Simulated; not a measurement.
**C$_{2}$H$_{6}$InN (In(CNMe)H3): density, localisation and related maps**

Input file:

```
crystal:
  periodic: [false, false, false]
  atoms:
    - {symbol: In, position_ang: [0.000513, 0.005596, -2.637478]}
    - {symbol: C, position_ang: [-0.002317, 0.000178, -0.237949]}
    - {symbol: N, position_ang: [-0.000032, -0.002162, 0.930000]}
    - {symbol: C, position_ang: [-0.000313, -0.004923, 2.341319]}
    - {symbol: H, position_ang: [-1.035716, -0.015855, 2.711257]}
    - {symbol: H, position_ang: [0.508451, 0.896031, 2.713450]}
    - {symbol: H, position_ang: [0.526132, -0.897113, 2.709957]}
    - {symbol: H, position_ang: [1.726950, 0.007466, -2.839292]}
    - {symbol: H, position_ang: [-0.863065, 1.500049, -2.842161]}
    - {symbol: H, position_ang: [-0.860613, -1.489277, -2.849094]}
basis:
  gaussian: {orbitals: def2-TZVP, initial_orbitals: start.molden}
hamiltonian: {xc: pbe0, dispersion: d4}
scf: {omitted_lower_state_checks: [starts]}
output: {forces: true, orbitals: {seedname: orbitals}}
```

Command:

```sh
dft run in.yaml --threads 4 --pin off --events-out ev --progress --plain --max-ram 3916MiB
```

Geometry: r2SCAN-D4/def2-SVP; core potentials replace the inner electrons of In; not at a stationary point (largest force 1.6 eV/Å).

The calculation used RKS PBE0-D4/def2-TZVP.

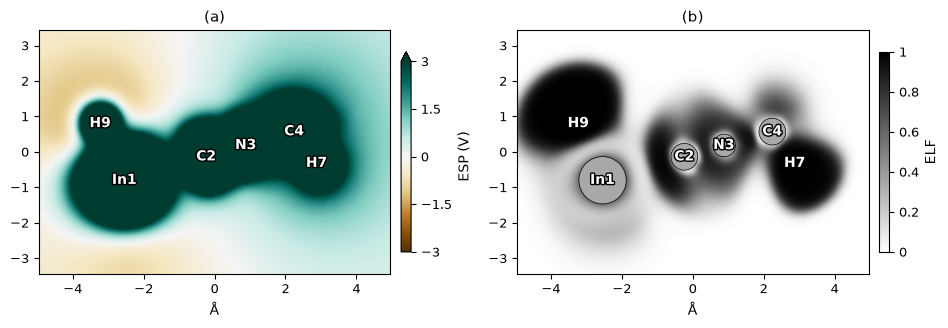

Figure 1. (a) electrostatic potential; (b) ELF on the plane of atoms N3, C4 and H7. Grey discs cover the atomic cores in the ELF map.

Interpret the plot.

Answer.
- The section cuts through In, C, N and H sites.
- C–N (1.17 Å): the ELF peaks at about 0.85 between the atoms (a multiple bond).
- C–In (2.40 Å): the ELF peaks at about 1 in the valence shell of C, 0.7 Å from its nucleus, and drops to about 0.10 between the two atoms.
- C–H (1.10 Å): the ELF climbs to about 1 towards the hydrogen, as it does in any bond to H; an ordinary covalent bond to hydrogen.
- In–H (1.74 Å): the ELF climbs to about 1 towards the hydrogen.
- In this plane, outside the dense part of the molecule, the potential is most negative (−1.1 V) near H9.

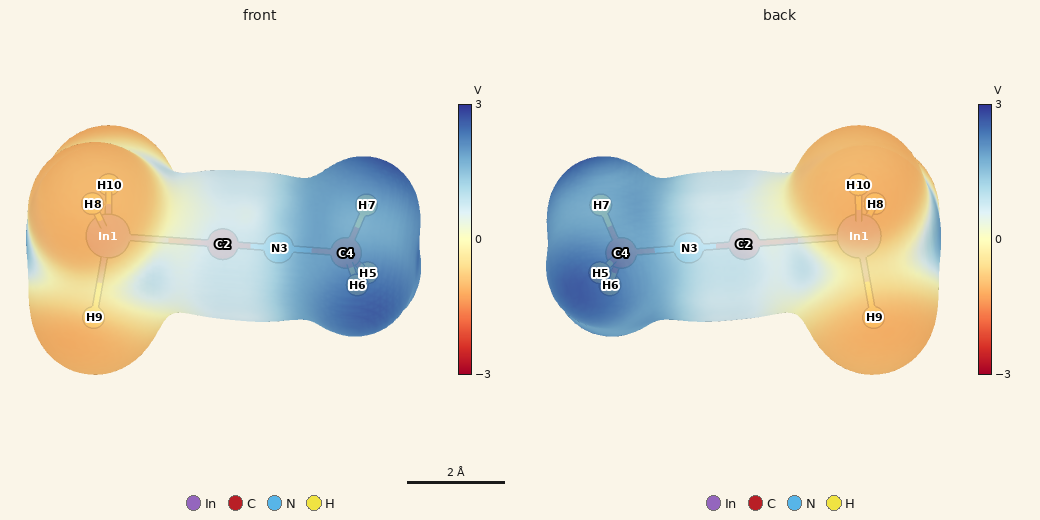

Figure 2. The molecular electrostatic potential painted on the density surface at 0.004 e/bohr³, seen from the front and from behind; the colour scale runs from red (negative) to blue (positive).

Which sites attract a positive test charge, and which a negative one?

Answer. A positive charge is drawn to the negative regions and a negative charge to the positive ones. The most negative region (about −1.1 V) lies over H8, H9 and H10, the most positive (about +2.6 V) over H5, H6 and H7.

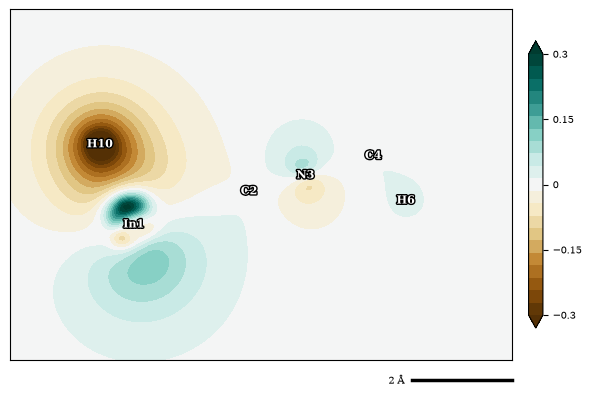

Figure 3. The HOMO on the plane of atoms N3, C4 and H6 (values in Å⁻³ᐟ²; the overall sign is arbitrary).

What is the character of this orbital?

Answer. Its weight (Hirshfeld) is mainly on In1 (about 40 %), H8 (about 40 %), H10 (about 10 %) and H9 (about 10 %). It is one of a degenerate set, so its orientation is arbitrary. Its energy is −7.15 eV.

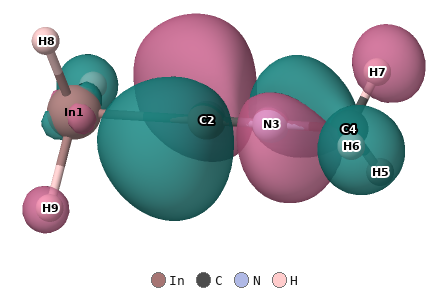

Figure 4. The LUMO at ±0.08 Å⁻³ᐟ² (teal and pink are the two phases), seen at a tilt.

Describe this orbital and give its energy.

Answer. Its weight (Hirshfeld) is mainly on C2 (about 45 %), N3 (about 25 %), In1 (about 10 %) and C4 (about 5 %); π-antibonding (π*) across C2–N3. It is one of a degenerate set, so its orientation is arbitrary. Its energy is −0.74 eV.

Run time: the PBE0-D4/def2-TZVP single point behind this (10 atoms in its input) took 2.6 s on 4 threads of Arm Neoverse V2. The host was shared, and the program was a development build.
